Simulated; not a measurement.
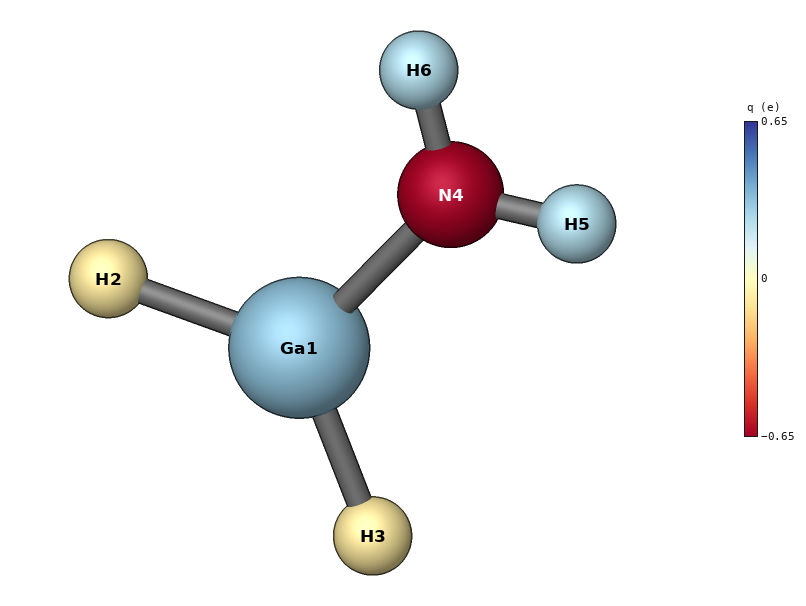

Atoms are coloured by their Mulliken charges. Computed geometry: PBE0-D4/def2-TZVP optimisation. Level of theory: RKS PBE0-D4/def2-TZVP.

Which atom carries the highest charge (most positive or least negative)?

Ga1 (0.32 e).

And the lowest?

N4 (−0.64 e).

Give the Mulliken charges atom by atom.

```tsv
atom	value (e)
Ga1	0.32
H2	−0.08
H3	−0.08
N4	−0.64
H5	0.24
H6	0.24
```

Mulliken values depend strongly on the basis set and can even reverse the polarity of a bond.

Time and hardware: a run of the PBE0-D4/def2-TZVP vibrational analysis behind this (6 atoms in its input) needed 18 s (wall time) on 4 threads of Arm Neoverse V1. The host was shared with other jobs. The program was a development build.
